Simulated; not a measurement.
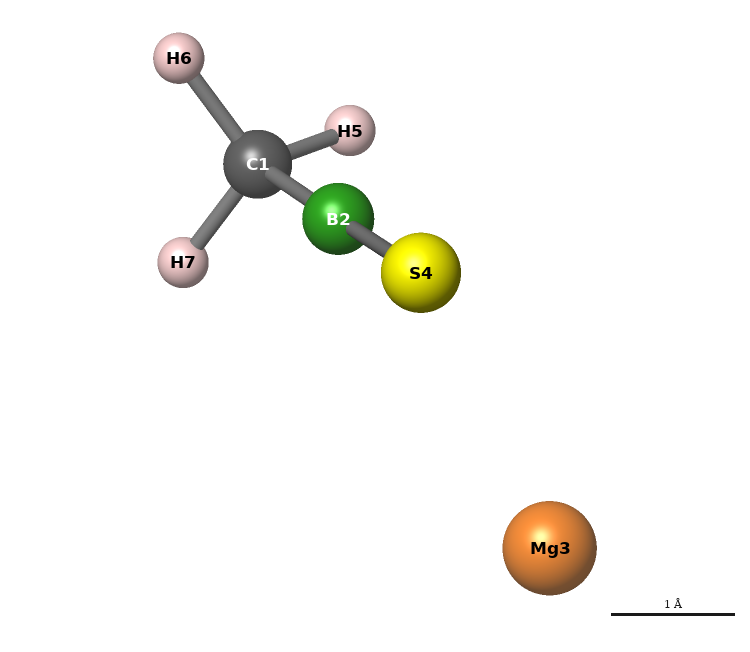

Numbered structure. The computed structure is the end point of a PBE0-D4/def2-TZVP optimisation. No frequency run is at hand to confirm it as a minimum.

What are the angles B2–C1–H6, B2–C1–H5, H5–C1–H7, H5–C1–H6, C1–B2–S4?

```
   angle  degrees
B2–C1–H6    110.6
B2–C1–H5    110.8
H5–C1–H7    107.9
H5–C1–H6    108.3
C1–B2–S4    178.5
```

The PBE0-D4/def2-TZVP run behind this (7 atoms in its input) needed 31 s of wall time on 2 threads of Arm Neoverse V1. The host was shared with other jobs. The program was a development build.
